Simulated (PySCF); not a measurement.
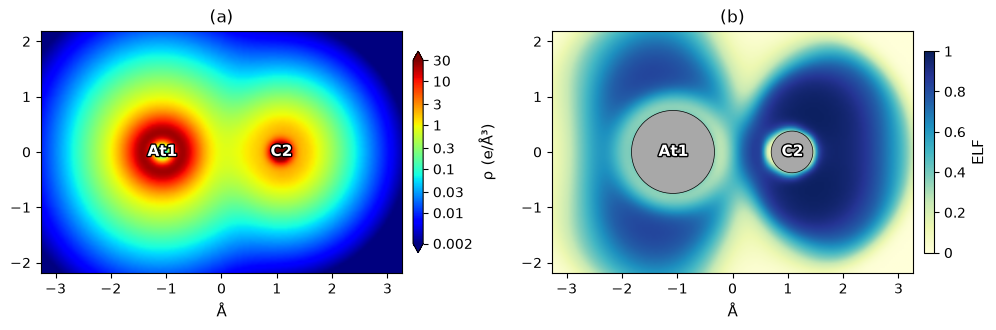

*AtC (doublet). (a) electron density; (b) electron localisation function on a plane that holds the molecular axis. Grey discs cover the atomic cores in the ELF map.*

Core potentials replace the inner electrons of At.

Computed with PySCF, PBE0/def2-SVPD, non-relativistic Hamiltonian with scalar-relativistic core potentials where named, at a bond length of 2.152 Å.

```
atom   x (Å)   y (Å)    z (Å)
  At  0.0000  0.0000  -0.1163
   C  0.0000  0.0000   2.0357
```

Describe what can be read from this map.

The plane passes through At and C nuclei.
C–At (2.15 Å): ρ at the midpoint is about 0.83 e/Å³; the ELF peaks at about 0.85 between the atoms: localised, covalent bonding.
The ELF also peaks beside At1 and C2, away from the bonds: non-bonding electrons, paired or unpaired.
